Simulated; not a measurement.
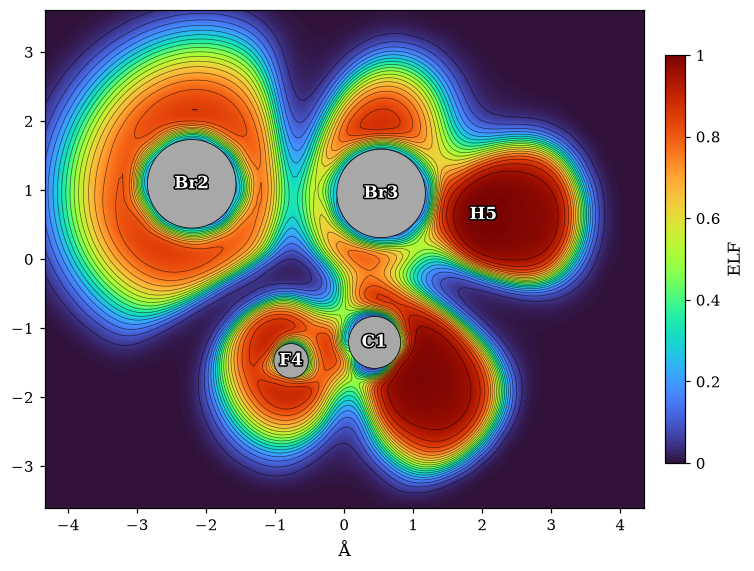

*CHBr2F. ELF on the molecular plane. Grey discs cover the atomic cores.*

Geometry: r2SCAN-D4/def2-SVP.

Theory: isolated molecule in a Gaussian basis; Kohn-Sham density functional theory, functional PBE0.

```xyz
5

C     0.6358   -1.0861   -0.6377
Br   -2.1459    1.0480   -0.5537
Br    0.4517    0.8428    0.3175
F    -0.4687   -1.2900   -1.1628
H     1.8854    0.5226    0.6884
```

Q: What does the map show?

A: The plane passes through C, Br, F and H nuclei.
C–F (1.24 Å): the ELF peaks at about 0.85 between the atoms; a shared but strongly polarised pair.
C–Br (2.16 Å): the ELF peaks at about 0.85 between the atoms (a shared electron pair).
Br–H (1.52 Å): the ELF climbs to about 1 towards the hydrogen, as it does in any bond to H.
The ELF also peaks beside F4, C1 and Br3, away from the bonds: lone-pair regions.

The run behind this (5 atoms in its input) took 6 s of wall time on 2 threads of Intel Xeon 6975P-C (Granite Rapids). The host was shared with other jobs. The program was a development build.
